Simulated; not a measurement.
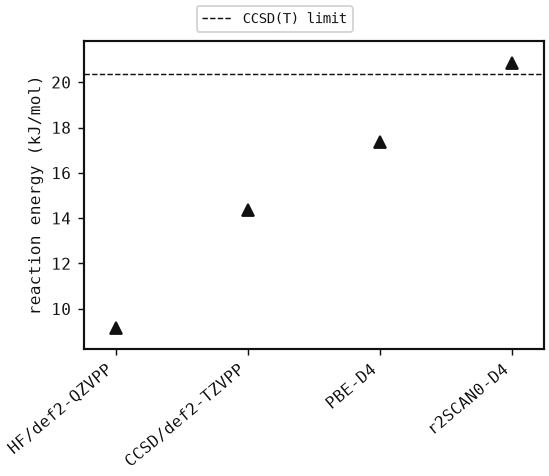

Electronic reaction energy of CH₃AlF₂S (FC[S][AlH][F]) + SiNH₅ (N[SiH3]) → AlSiNH₅F ([F][AlH][NH][SiH3]) + CH₃FS (FCS) (SMILES in brackets) at several levels (functionals in def2-TZVPP unless a basis is named), isolated molecules at PBE0-D4 triple-zeta geometries, minima by their frequencies, no zero-point or thermal terms. The line is frozen-core CCSD(T) at the basis limit (MP2 extrapolated from triple and quadruple zeta, plus CCSD(T) less MP2 in a smaller set). The distance of CCSD/def2-TZVPP to the limit includes basis error.

What range do the values span, the line included?

Answer. From 9.2 kJ/mol (HF/def2-QZVPP) to 20.9 kJ/mol (r2SCAN0-D4).

Give the values.

Answer.
```
          level  kJ/mol  less CCSD(T) limit
  HF/def2-QZVPP     9.2               −11.2
CCSD/def2-TZVPP    14.4                −6.0
         PBE-D4    17.3                −3.0
     r2SCAN0-D4    20.9                 0.5
  CCSD(T) limit    20.4                 0.0
```

Known limits of this run: one conformer of each flexible molecule.
